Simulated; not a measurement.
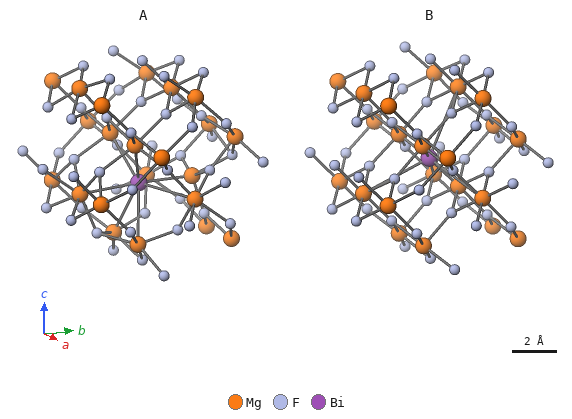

Two geometries of a defect cell of composition Mg₂₄F₄₇Bi (cell charge −2), drawn at one scale. One is the start of a relaxation, the other its converged end. The picture is a ball-and-stick view of the atoms within 5.8 Å of the atom that moves most (axes of the cell of the calculation, reduced to other axes (origin shifted)), seen slightly off an axis. Lengths and directions refer to the drawn axes.

These are results of DFT, PBEsol, PAW, plane waves, not measurements. Set-up: plane-wave cutoff 420 eV; k-point mesh 1 × 1 × 1; mesh shifted by (0.25, 0.25, 0.25); no spin polarisation; atoms relaxed in a fixed cell; force threshold 0.03 eV/Å; at most 80 steps.

> Which of the two is the end point?

Structure A is the relaxed one. Over 14 accepted moves (16 points after the start) the energy falls by 13.639 eV per cell of the calculation. Largest force component: 11 eV/Å at the start, 0.017 eV/Å at the end. The line search rejected the trial step at point 12 of the run. 1 step only repeated the SCF at the same geometry. The largest move is that of the Bi atom, 1.14 Å roughly along [0 −1 −3]. Largest moves by element: Bi 1.14 Å, Mg 1.04 Å, F 0.98 Å. The cell doesn't change. Some distances before and after: F–Mg 3.507 → 2.136 Å, F–Mg 1.989 → 3.255 Å, F–Mg 2.019 → 3.251 Å, Bi–Mg 4.135 → 3.034 Å. New bonds form: Bi–Mg (4.11 → 3.04 Å), Bi–Mg (4.14 → 3.03 Å), F–Mg (3.51 → 2.14 Å). Bonds break: F–Mg (1.99 → 3.25 Å), F–Mg (2.02 → 3.25 Å). Bond angles that change, for instance: F–Mg–Bi 178.0° → 105.4°, Mg–Bi–Mg 112.0° → 176.4°, F–Mg–F 89.2° → 138.3°.

Limits of the set-up: the cell is charged, on a uniform background, and energies carry no finite-size correction.

Time and hardware: a run of the PBEsol relaxation behind this (72 atoms in its input) needed 12 s (wall time) on one NVIDIA GB200 GPU, with 8 threads of Arm Neoverse V2. The command was `dft run in.yaml --threads 8 --pin off --max-ram 118750MiB --runs-dir r --events-out ev --progress --plain --backend cuda --devices 0, --max-vram 170GiB`. The host was shared with other jobs. The program was a development build.
